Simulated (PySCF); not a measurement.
**Geometry relaxation, with input and output: C₄H₆F₂**

The run: geometry relaxation of C₄H₆F₂. Method and program: PBE0-D3(BJ)/def2-SVP geometry optimisation, gas phase (PySCF 2.14.0).

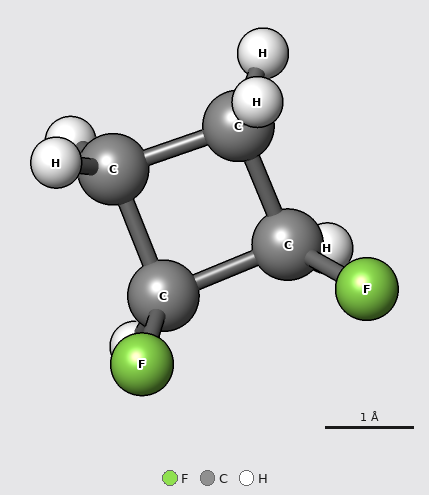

Fig. 1: The starting structure (ball-and-stick view, seen at a tilt). Bond lengths as drawn: C–C 1.52 to 1.57 Å, C–F 1.38 Å and C–H 1.07 to 1.11 Å.

Key numbers:

```csv
quantity,value
outcome,converged
total energy,−355.050182 hartree
dipole moment,2.75 D
point group,C1
hardware,"1 CPU thread, shared host"
wall time,49 s
peak memory,0.48 GiB
```

Input file:
```
{"job": {"xc": "PBE0", "basis": "def2-SVP", "d3": "d3bj", "grid": 1, "shake": 0.01, "kind": "geom"}, "charge": 0, "multiplicity": 1}
F     -0.810410    -1.837410     0.909560
C     -0.559840    -0.912250    -0.080410
C      0.908580    -0.551740    -0.250570
C      0.601680     0.945750    -0.144420
C     -0.870980     0.562380     0.247010
F     -1.127170     0.791780     1.579600
H     -1.044590    -1.263250    -0.984850
H      1.530080    -0.899820     0.596910
H      1.388990    -0.869110    -1.150500
H      1.095170     1.498980     0.636820
H      0.612280     1.476410    -1.075850
H     -1.684080     1.029990    -0.292340
```

The first line tells a small driver script what to run in PySCF; the rest is the geometry in Å.

Run as:
```bash
OMP_NUM_THREADS=1 python <driver script> task.json out
```

The program's output:
```
step   0  E = -355.04333394  max force = 0.036746
step   1  E = -355.04878090  max force = 0.006888
step   2  E = -355.04906378  max force = 0.003056
step   3  E = -355.04923493  max force = 0.003246
step   4  E = -355.04962200  max force = 0.005260
step   5  E = -355.04991976  max force = 0.007004
step   6  E = -355.05010389  max force = 0.004379
step   7  E = -355.05017993  max force = 0.000673
step   8  E = -355.05018220  max force = 0.000523
step   9  E = -355.05018218  max force = 0.000353
optimisation converged
```

Trajectory as extended XYZ (Å, eV, eV/Å), 10 frames, from step=0 to step=9:
```
12
Properties=species:S:1:pos:R:3:forces:R:3 step=0 energy=-9661.22121
F    -0.8104   -1.8374    0.9096   -0.0635   0.5482  -0.3150
C    -0.5598   -0.9123   -0.0804    0.4272  -0.2894   0.9573
C     0.9086   -0.5517   -0.2506    0.5055   0.0979   0.9465
C     0.6017    0.9457   -0.1444   -1.8896  -0.9894   0.2472
C    -0.8710    0.5624    0.2470    0.7691   0.3591   0.9905
F    -1.1272    0.7918    1.5796    0.1833  -0.3222  -0.2148
H    -1.0446   -1.2632   -0.9849   -0.2856  -0.0967  -0.5653
H     1.5301   -0.8998    0.5969   -0.3237  -0.0614  -0.1122
H     1.3890   -0.8691   -1.1505    0.4542  -0.4271  -0.9920
H     1.0952    1.4990    0.6368    0.3989   0.3866   0.4622
H     0.6123    1.4764   -1.0758    0.2588   0.5587  -0.8079
H    -1.6841    1.0300   -0.2923   -0.4348   0.2358  -0.5964
12
Properties=species:S:1:pos:R:3:forces:R:3 step=1 energy=-9661.36943
F    -0.9325   -1.8780    0.6780    0.0372  -0.0905   0.1106
C    -0.5597   -0.8835   -0.1657   -0.2178   0.0550  -0.1682
C     0.9291   -0.5472   -0.2421    0.1121  -0.1130  -0.2693
C     0.5657    0.9455   -0.1065   -0.1017   0.1153   0.0813
C    -0.8547    0.5496    0.3327   -0.0410  -0.1131  -0.3542
F    -1.0028    0.5709    1.6869    0.0225   0.0663   0.0830
H    -1.0167   -1.0889   -1.1544    0.1061   0.1505   0.0765
H     1.4529   -0.9379    0.6366    0.0570  -0.0131   0.1408
H     1.4653   -0.8671   -1.1524   -0.0444   0.0343   0.1496
H     1.1043    1.5147    0.6672    0.0077  -0.0190  -0.1051
H     0.5877    1.5088   -1.0539   -0.0057  -0.0636   0.0941
H    -1.7080    1.0737   -0.1378    0.0680  -0.0092   0.1610
12
Properties=species:S:1:pos:R:3:forces:R:3 step=2 energy=-9661.37713
F    -0.9321   -1.8816    0.6760   -0.0150  -0.0159  -0.0227
C    -0.5644   -0.8828   -0.1691   -0.0255   0.0010   0.0689
C     0.9283   -0.5519   -0.2403    0.0408  -0.0487  -0.0589
C     0.5613    0.9422   -0.1123   -0.0275   0.0257   0.0458
C    -0.8550    0.5480    0.3309    0.0154  -0.0371  -0.1571
F    -0.9899    0.5784    1.6880    0.0161  -0.0031   0.0716
H    -1.0151   -1.0733   -1.1591    0.0271   0.0481  -0.0030
H     1.4503   -0.9361    0.6480   -0.0399   0.0289   0.0143
H     1.4687   -0.8743   -1.1421    0.0140  -0.0107   0.0311
H     1.1062    1.5145    0.6514    0.0103   0.0238  -0.0341
H     0.5809    1.4993   -1.0597   -0.0026  -0.0216  -0.0134
H    -1.7088    1.0782   -0.1232   -0.0134   0.0095   0.0576
12
Properties=species:S:1:pos:R:3:forces:R:3 step=3 energy=-9661.38179
F    -0.9428   -1.8845    0.6672   -0.0362   0.0180  -0.0814
C    -0.5687   -0.8805   -0.1703    0.0785  -0.0316   0.1669
C     0.9272   -0.5573   -0.2348   -0.0302   0.0198   0.0264
C     0.5587    0.9398   -0.1235    0.0315  -0.0359   0.0328
C    -0.8521    0.5477    0.3329    0.0084   0.0281  -0.0132
F    -0.9677    0.5803    1.6945    0.0324  -0.0387   0.0119
H    -1.0124   -1.0551   -1.1641   -0.0163  -0.0016  -0.0503
H     1.4391   -0.9295    0.6654   -0.0548   0.0328  -0.0142
H     1.4755   -0.8894   -1.1255    0.0426  -0.0357  -0.0276
H     1.1106    1.5227    0.6256    0.0124   0.0395   0.0032
H     0.5740    1.4835   -1.0774   -0.0203  -0.0106  -0.0568
H    -1.7109    1.0829   -0.1016   -0.0480   0.0159   0.0022
12
Properties=species:S:1:pos:R:3:forces:R:3 step=4 energy=-9661.39232
F    -0.9861   -1.8916    0.6297   -0.0624   0.0640  -0.1482
C    -0.5797   -0.8711   -0.1732    0.2186  -0.1062   0.2705
C     0.9233   -0.5712   -0.2124   -0.1583   0.1495   0.1415
C     0.5529    0.9319   -0.1599    0.1596  -0.1078   0.0178
C    -0.8409    0.5497    0.3433   -0.0124   0.1318   0.2482
F    -0.8885    0.5771    1.7151    0.0467  -0.0884  -0.1046
H    -1.0016   -0.9997   -1.1805   -0.0736  -0.0705  -0.1162
H     1.3993   -0.9027    0.7241   -0.0630   0.0287  -0.0659
H     1.4978   -0.9397   -1.0680    0.0824  -0.0724  -0.1017
H     1.1246    1.5526    0.5406    0.0090   0.0586   0.0539
H     0.5459    1.4278   -1.1381   -0.0559  -0.0098  -0.1142
H    -1.7165    1.0974   -0.0322   -0.0908   0.0224  -0.0812
12
Properties=species:S:1:pos:R:3:forces:R:3 step=5 energy=-9661.40042
F    -1.0455   -1.8980    0.5727   -0.0473   0.0855  -0.1377
C    -0.5908   -0.8583   -0.1767    0.2282  -0.1451   0.2509
C     0.9169   -0.5837   -0.1817   -0.2047   0.2042   0.1369
C     0.5476    0.9219   -0.2030    0.2210  -0.1031   0.0326
C    -0.8249    0.5538    0.3615   -0.0068   0.1510   0.3602
F    -0.7844    0.5621    1.7383    0.0187  -0.0796  -0.1690
H    -0.9841   -0.9334   -1.2009   -0.0907  -0.0942  -0.1198
H     1.3479   -0.8631    0.7926   -0.0412   0.0079  -0.0834
H     1.5226   -0.9980   -0.9930    0.0839  -0.0755  -0.1133
H     1.1405    1.5894    0.4336    0.0047   0.0510   0.0692
H     0.5032    1.3532   -1.2107   -0.0744  -0.0235  -0.1140
H    -1.7184    1.1148    0.0558   -0.0914   0.0216  -0.1125
12
Properties=species:S:1:pos:R:3:forces:R:3 step=6 energy=-9661.40543
F    -1.0533   -1.8968    0.5667   -0.0168   0.0477  -0.0645
C    -0.5901   -0.8572   -0.1746    0.1099  -0.0667   0.0934
C     0.9157   -0.5823   -0.1803   -0.1068   0.1136   0.0675
C     0.5512    0.9223   -0.2035    0.1123  -0.0564   0.0094
C    -0.8225    0.5565    0.3664    0.0038   0.0797   0.2252
F    -0.7762    0.5569    1.7406   -0.0002  -0.0415  -0.1004
H    -0.9844   -0.9333   -1.2011   -0.0478  -0.0471  -0.0533
H     1.3455   -0.8608    0.7932   -0.0130  -0.0068  -0.0368
H     1.5219   -1.0017   -0.9919    0.0431  -0.0352  -0.0497
H     1.1447    1.5951    0.4291    0.0005   0.0206   0.0288
H     0.4963    1.3452   -1.2157   -0.0468  -0.0176  -0.0557
H    -1.7184    1.1167    0.0596   -0.0382   0.0096  -0.0640
12
Properties=species:S:1:pos:R:3:forces:R:3 step=7 energy=-9661.40750
F    -1.0590   -1.8944    0.5606    0.0025  -0.0124   0.0171
C    -0.5889   -0.8550   -0.1734   -0.0128   0.0036  -0.0346
C     0.9150   -0.5803   -0.1798    0.0024   0.0031  -0.0179
C     0.5550    0.9224   -0.2028    0.0041   0.0053   0.0159
C    -0.8192    0.5594    0.3741   -0.0027  -0.0003   0.0278
F    -0.7713    0.5497    1.7449   -0.0039  -0.0001  -0.0167
H    -0.9870   -0.9321   -1.2010    0.0026   0.0063   0.0083
H     1.3464   -0.8624    0.7907   -0.0009  -0.0061   0.0032
H     1.5206   -1.0029   -0.9936    0.0034   0.0041   0.0078
H     1.1498    1.5999    0.4250    0.0058   0.0017  -0.0121
H     0.4854    1.3371   -1.2192   -0.0097  -0.0073   0.0054
H    -1.7162    1.1191    0.0630    0.0093   0.0019  -0.0043
12
Properties=species:S:1:pos:R:3:forces:R:3 step=8 energy=-9661.40756
F    -1.0593   -1.8949    0.5595    0.0050  -0.0043   0.0101
C    -0.5894   -0.8545   -0.1736   -0.0108   0.0054  -0.0269
C     0.9146   -0.5803   -0.1806    0.0049  -0.0028  -0.0171
C     0.5552    0.9223   -0.2027   -0.0026   0.0022   0.0154
C    -0.8183    0.5594    0.3763    0.0010  -0.0038   0.0093
F    -0.7691    0.5479    1.7465   -0.0041   0.0016  -0.0026
H    -0.9883   -0.9295   -1.2010    0.0007   0.0026   0.0079
H     1.3459   -0.8635    0.7897   -0.0009  -0.0035   0.0042
H     1.5204   -1.0027   -0.9944    0.0004   0.0044   0.0068
H     1.1520    1.6007    0.4223    0.0036   0.0003  -0.0108
H     0.4817    1.3355   -1.2194   -0.0043  -0.0033   0.0034
H    -1.7149    1.1203    0.0660    0.0070   0.0012   0.0002
12
Properties=species:S:1:pos:R:3:forces:R:3 step=9 energy=-9661.40756
F    -1.0571   -1.8958    0.5588    0.0027   0.0035  -0.0023
C    -0.5905   -0.8535   -0.1745    0.0005   0.0011   0.0015
C     0.9139   -0.5802   -0.1848    0.0025  -0.0053  -0.0047
C     0.5554    0.9223   -0.2011   -0.0057  -0.0032   0.0068
C    -0.8165    0.5591    0.3814    0.0040  -0.0022  -0.0182
F    -0.7661    0.5436    1.7507    0.0011  -0.0009   0.0129
H    -0.9935   -0.9255   -1.2002   -0.0028  -0.0019   0.0012
H     1.3462   -0.8676    0.7840   -0.0027   0.0013   0.0010
H     1.5189   -1.0003   -1.0003   -0.0023   0.0019  -0.0002
H     1.1569    1.6006    0.4192    0.0012   0.0013  -0.0024
H     0.4748    1.3353   -1.2172    0.0025   0.0038  -0.0012
H    -1.7118    1.1225    0.0725   -0.0009   0.0006   0.0055
```

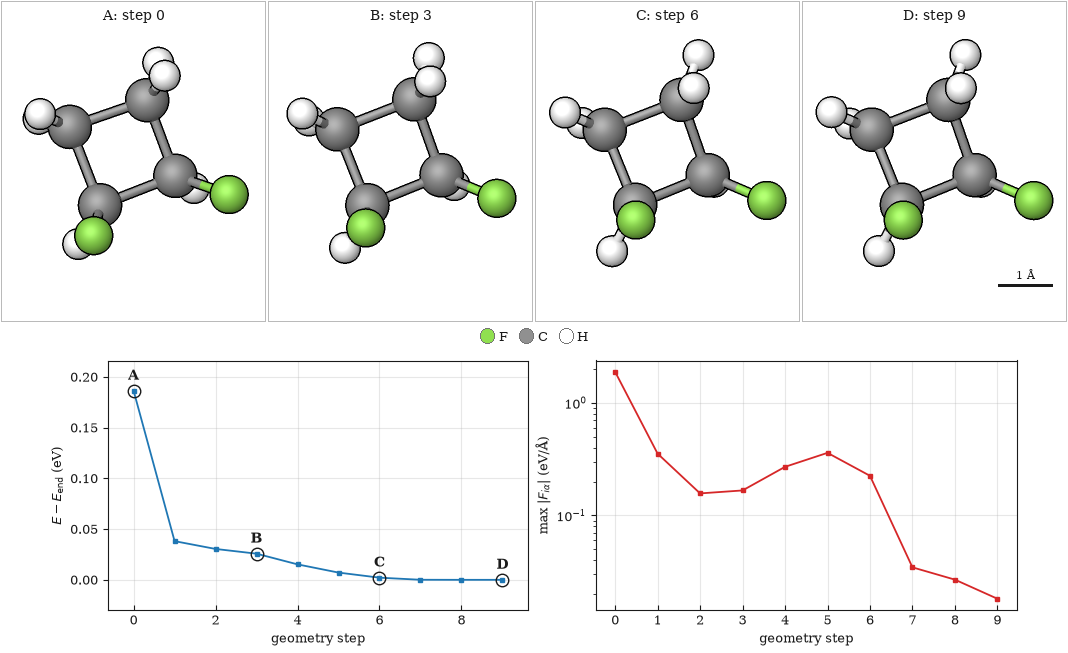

Fig. 2: Frames of the relaxation (ball-and-stick view, seen on its broad side) above the curves, on which the letters mark them (steps are counted from 0).

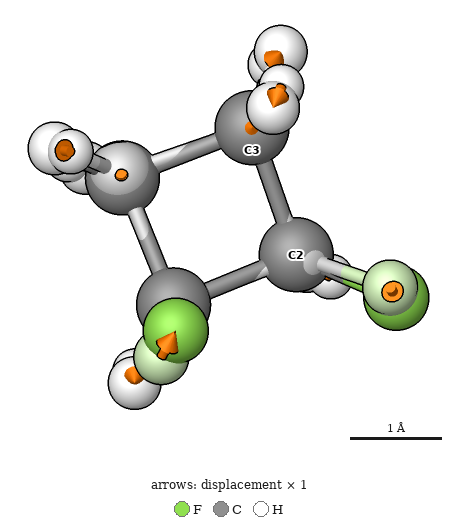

Fig. 3: Start (faint) and end (solid) with the displacements as orange arrows, at true length (ball-and-stick view, seen on its broad side). The two geometries are laid on each other by the best rigid fit. F6 moves most after the best rigid fit: 0.38 Å. By element the largest moves are F 0.38 Å, H 0.33 Å, C 0.12 Å. Among the contacts that change: C4–C5 1.571 → 1.534 Å, C3–H9 1.068 → 1.099 Å, F1–C2 1.378 → 1.357 Å, C2–H7 1.085 → 1.104 Å. Among the angles that change: C2–C3–C4 91.7° → 86.9°, F1–C2–C3 114.5° → 118.6°, C2–C5–F6 113.7° → 110.2°. After 9 geometry steps the energy has fallen by 0.186 eV. The largest force component goes from 1.9 to 0.018 eV/Å. (Atoms are counted from 1 in the order of the input.)

Hardware: one thread of Arm Neoverse V1. The machine was shared with other jobs.
